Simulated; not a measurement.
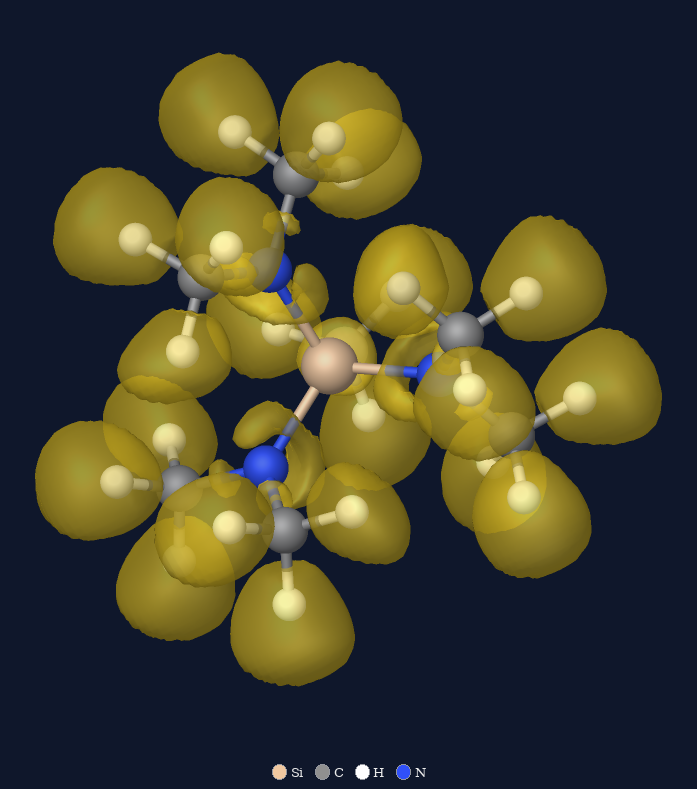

Figure 1: C₇H₂₁N₃Si (SiMe(NMe2)3). Isosurface of the electron localisation function at 0.85 (yellow), seen across its widest extent. Core shells and regions of very low density are left out.

Geometry: r2SCAN-D4/def2-SVP.

The calculation used RKS PBE0-D4/def2-TZVP.

```yaml
atoms:
  - { symbol: Si, position_ang: [0.0058, -0.0023, 0.5155] }
  - { symbol: C, position_ang: [0.0283, -0.0107, 2.3951] }
  - { symbol: H, position_ang: [0.6877, -0.8039, 2.7843] }
  - { symbol: H, position_ang: [-0.9791, -0.1843, 2.8081] }
  - { symbol: H, position_ang: [0.3913, 0.9496, 2.7971] }
  - { symbol: N, position_ang: [1.6390, -0.0723, -0.0878] }
  - { symbol: C, position_ang: [2.0244, -0.8183, -1.2622] }
  - { symbol: C, position_ang: [2.6754, 0.8002, 0.4138] }
  - { symbol: H, position_ang: [2.2889, -0.1598, -2.1184] }
  - { symbol: H, position_ang: [1.2005, -1.4731, -1.5839] }
  - { symbol: H, position_ang: [2.9092, -1.4579, -1.0652] }
  - { symbol: H, position_ang: [2.3398, 1.3261, 1.3213] }
  - { symbol: H, position_ang: [3.5932, 0.2353, 0.6759] }
  - { symbol: H, position_ang: [2.9731, 1.5755, -0.3252] }
  - { symbol: N, position_ang: [-0.7576, 1.4583, -0.0503] }
  - { symbol: C, position_ang: [-0.3286, 2.1748, -1.2282] }
  - { symbol: C, position_ang: [-2.0172, 1.9203, 0.4852] }
  - { symbol: H, position_ang: [-1.0500, 2.0842, -2.0698] }
  - { symbol: H, position_ang: [0.6423, 1.7898, -1.5748] }
  - { symbol: H, position_ang: [-0.2104, 3.2586, -1.0233] }
  - { symbol: H, position_ang: [-2.2853, 1.3607, 1.3951] }
  - { symbol: H, position_ang: [-1.9756, 2.9953, 0.7553] }
  - { symbol: H, position_ang: [-2.8557, 1.8004, -0.2349] }
  - { symbol: N, position_ang: [-0.8832, -1.3848, -0.0631] }
  - { symbol: C, position_ang: [-0.6337, -2.7169, 0.4371] }
  - { symbol: C, position_ang: [-1.7484, -1.3496, -1.2184] }
  - { symbol: H, position_ang: [-1.5753, -3.2286, 0.7230] }
  - { symbol: H, position_ang: [0.0106, -2.6859, 1.3298] }
  - { symbol: H, position_ang: [-0.1283, -3.3649, -0.3116] }
  - { symbol: H, position_ang: [-1.9139, -0.3096, -1.5378] }
  - { symbol: H, position_ang: [-1.3286, -1.9079, -2.0838] }
  - { symbol: H, position_ang: [-2.7387, -1.7984, -0.9980] }
```

> What do the ELF domains correspond to?

The ELF exceeds this value in six regions between bonded C–N atoms (shared pairs), one region between bonded C–Si atoms (shared pairs), three regions between bonded N–Si atoms (shared pairs) and 21 regions around hydrogen nuclei.

Values along some short contacts:
C–N (1.44 Å): the ELF peaks at about 0.90 between the atoms (a shared electron pair). Si–N (1.74 Å): the ELF peaks at about 0.90 between the atoms; a shared but strongly polarised pair.

Cost: the PBE0-D4/def2-TZVP single point behind this (32 atoms in its input) took 26 s of wall time on 4 threads of Arm Neoverse V2. Launch command: `dft run in.yaml --threads 4 --pin off --events-out ev --progress --plain --max-ram 6963MiB`. The host was shared, and the program was a development build.
